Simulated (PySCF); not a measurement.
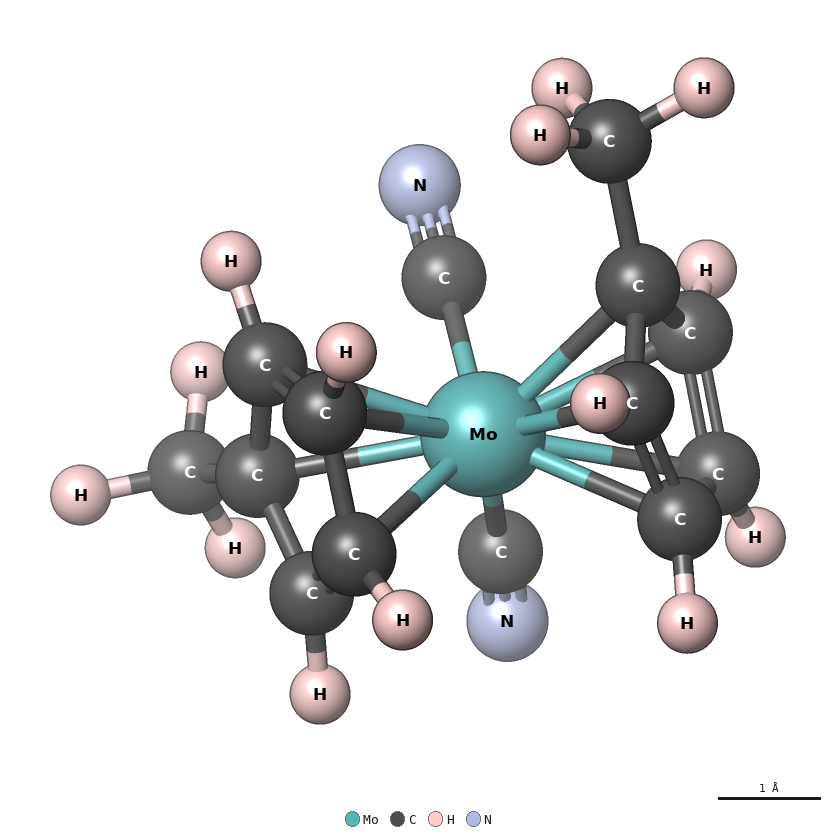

Atoms fade into the background with distance from the viewer. The species is neutral and a spin singlet. The computed structure is the end point of a PBE0-D3(BJ)/def2-SVP optimisation. No frequency run is at hand to confirm it as a minimum. Masses are those of the most abundant isotopes; constants are for the rigid equilibrium geometry.

### Classify the rotor and give the rotational constants (cm⁻¹).

An asymmetric top (C1): A = 0.0216, B = 0.0159, C = 0.0155 cm⁻¹. Ray's parameter κ is −0.88, close to the prolate limit.

Timing: the PBE0-D3(BJ)/def2-SVP geometry optimisation behind this (31 atoms in its input) needed 16 min of wall time on 2 threads of AMD EPYC 7R43, with a peak memory of 3.4 GiB. The host was shared, so the time is rough.
